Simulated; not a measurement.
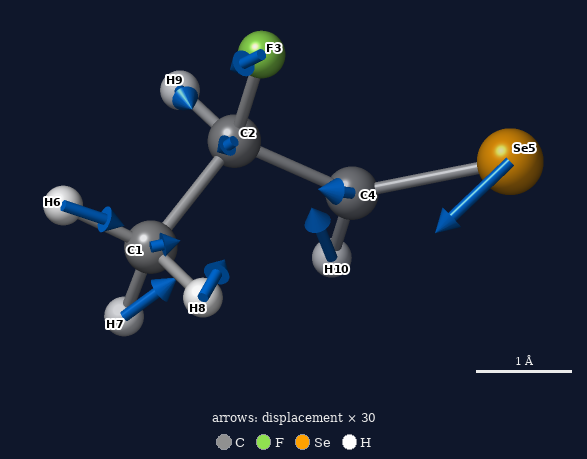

This is a relaxation of C3H5FSe. The starting structure is drawn; blue arrows show the displacements, 30 times their true length. The two geometries are superimposed by the best rigid fit.

A ball-and-stick model, seen at a tilt.

The start comes from PBE-D4/def2-SVP.

Method: RKS PBE0-D4/def2-TZVP. (force threshold 0.005 eV/Å; at most 150 steps)

What did the optimiser do to the structure, and how much energy did it gain?

After 4 geometry steps the energy has fallen by 0.97 kcal/mol. The largest force component goes from 0.57 to 0.005 eV/Å. The largest move after the best rigid fit is that of Se5, 0.036 Å. Largest moves by element: Se 0.036 Å, H 0.027 Å, F 0.019 Å, C 0.015 Å. Some distances before and after: C4–Se5 1.766 → 1.745 Å, C2–H9 1.121 → 1.101 Å, C1–H6 1.107 → 1.091 Å, C2–C4 1.500 → 1.487 Å. Cost: 18 s on 4 threads of Arm Neoverse V2 (shared host).
